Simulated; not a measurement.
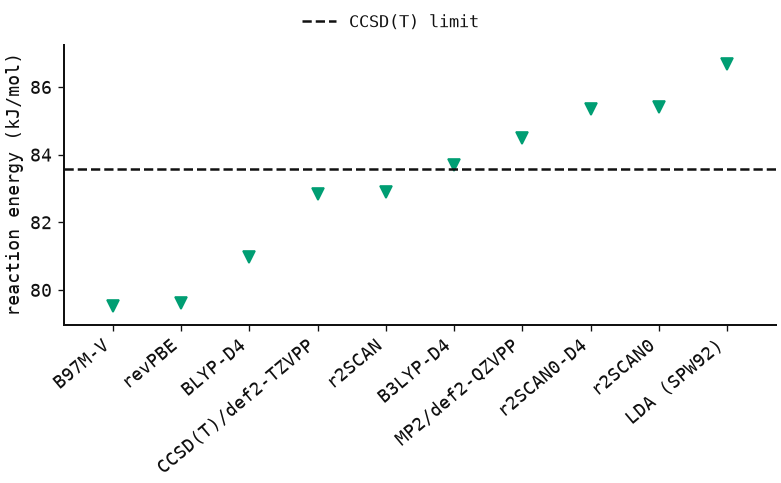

Electronic reaction energy of CH₆BNO (CB(N)O) + CH₅ClGe ([CH3][GeH2][Cl]) → C₂H₇BO (CB(C)O) + GeNH₄Cl ([NH2][GeH2][Cl]) (SMILES in brackets) at several levels (functionals in def2-TZVPP unless a basis is named), isolated molecules at PBE0-D4 triple-zeta geometries, minima by their frequencies, no zero-point or thermal terms. The line is frozen-core CCSD(T) at the basis limit (MP2 extrapolated from triple and quadruple zeta, plus CCSD(T) less MP2 in a smaller set). No dispersion term is added to revPBE, r2SCAN and r2SCAN0. The distance of CCSD(T)/def2-TZVPP and MP2/def2-QZVPP to the limit includes basis error.

### What range do the values span, the line included?

From 79.5 kJ/mol (B97M-V) to 86.7 kJ/mol (LDA (SPW92)).

### Give the values.

```
             level  kJ/mol  less CCSD(T) limit
            B97M-V    79.5                −4.1
            revPBE    79.6                −4.0
           BLYP-D4    81.0                −2.6
CCSD(T)/def2-TZVPP    82.8                −0.7
            r2SCAN    82.9                −0.7
          B3LYP-D4    83.7                 0.1
    MP2/def2-QZVPP    84.5                 0.9
        r2SCAN0-D4    85.4                 1.8
           r2SCAN0    85.4                 1.8
       LDA (SPW92)    86.7                 3.1
     CCSD(T) limit    83.6                 0.0
```

Note: no scalar relativity up to krypton; outer-core shells are correlated without core-valence functions, which makes the correlated values less sure.
